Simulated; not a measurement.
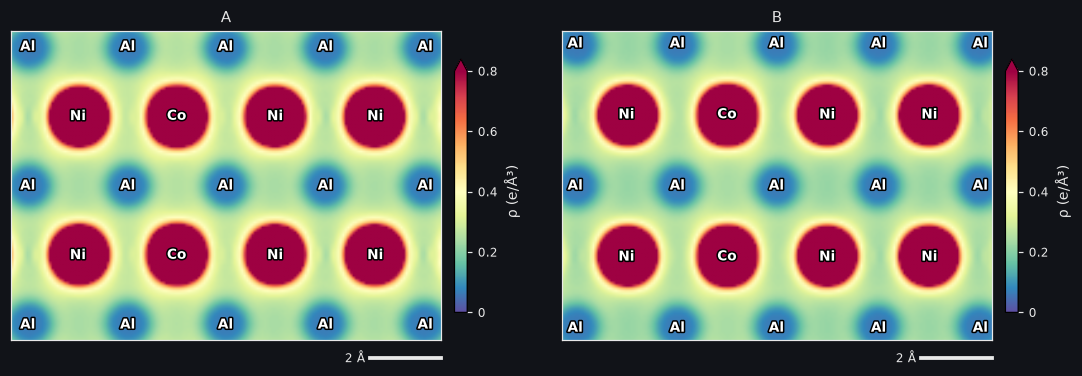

Al4CoNi3. The valence charge density (pseudo) of two cells that differ in size, on the (110) plane of each (indices in the axes of the calculation cell), at one length scale and on one colour scale: B has 11.6 Å³ an atom and A 10.9.

Space group P4/mmm; a structure generated by program, which may or may not match a known phase.

Theory: DFT PBE, scalar-relativistic, plane waves, PAW.

In a PAW calculation such maps are meaningful between the atoms, not at the nuclei.

Question: What does the compression do to the bonding and the properties?

Answer: From the larger cell to the smaller, the shortest Al–Ni contact goes from 2.48 to 2.42 Å, and the density at its midpoint from 0.31 to 0.33 e/Å³; Al–Co goes from 2.45 to 2.41 Å, and the density at its midpoint from 0.33 to 0.35 e/Å³; the pressure goes from 5 to 19 GPa; the largest moment (Co) goes from 0.3 to 0.0 μB.

Of two timed runs behind this (PBE fixed-volume relaxation; inputs of 8 atoms), the shorter took 2.6 min of wall time and the longer 3 min, on 4 threads of Intel Xeon Platinum 8259CL (Skylake/Cascade Lake). The hosts were shared, and the program was a development build.
